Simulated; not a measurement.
System: LuNi₂N₄, space group R-3m (No. 166), 7 atoms in the cell.

```
Lu Ni N
1.0
     3.48561    0.00000    0.00000
    -1.74280    3.01863    0.00000
     0.00000   -2.01242    8.53690
Lu Ni N
1 2 4
Direct
  0.00000 0.00000 0.00000
  0.21518 0.43036 0.64554
  0.78482 0.56964 0.35446
  0.12810 0.25620 0.38430
  0.87190 0.74380 0.61570
  0.29260 0.58520 0.87780
  0.70740 0.41480 0.12220
```

Computed with an electronic-structure code: DFT with PBE, PAW plane waves, no spin polarisation, 11×11×4 k mesh, 420 eV cutoff, Fermi-Dirac smearing of 0.1 eV.

What does the calculation give for the electronic structure? The path is H0–L–Γ–S0.

A metal: bands cross the Fermi level along this path. At Γ the nearest levels lie 0.62 eV below and 0.56 eV above the Fermi level. The density of states at the Fermi level is about 7.9 per eV and cell (mean within 0.25 eV), or 1.1 per atom. By projected weight, the states within 0.3 eV of the Fermi level are N (60 %) and Ni (35 %).

The run has no spin polarisation, so a magnetic state may lie lower. The structure was built from a prototype or by substitution, so it need not be a known phase. The atoms aren't at rest in this cell (largest force 1.9 eV/Å), so the relaxed material can differ. The cell is at −16 GPa in this functional. Spin-orbit coupling is left out, which matters for Lu.

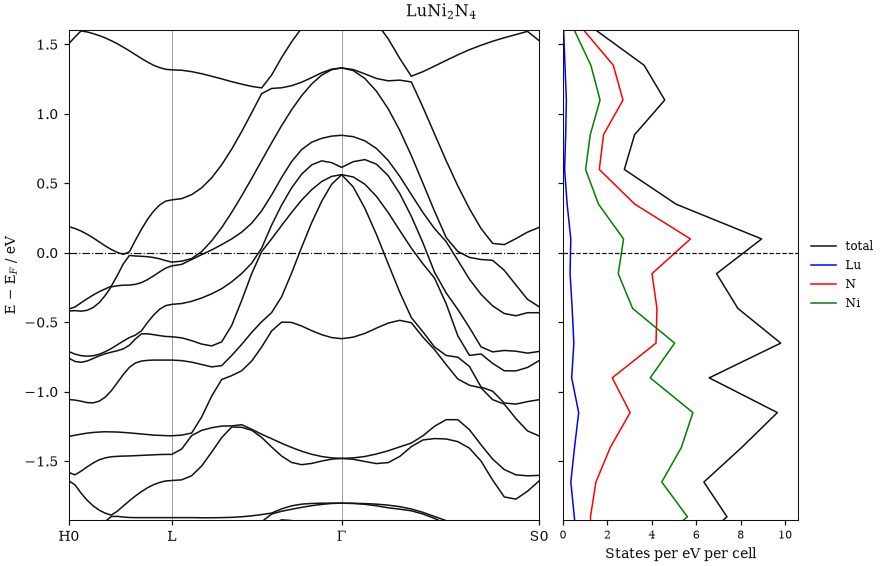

Band structure and density of states. Energies are counted from the Fermi level. The partial curves are projected on Löwdin-orthogonalised atomic shells.

Run time: the run behind this (7 atoms in its input) needed 2.1 min on one thread (processor not recorded). The program was a development build.
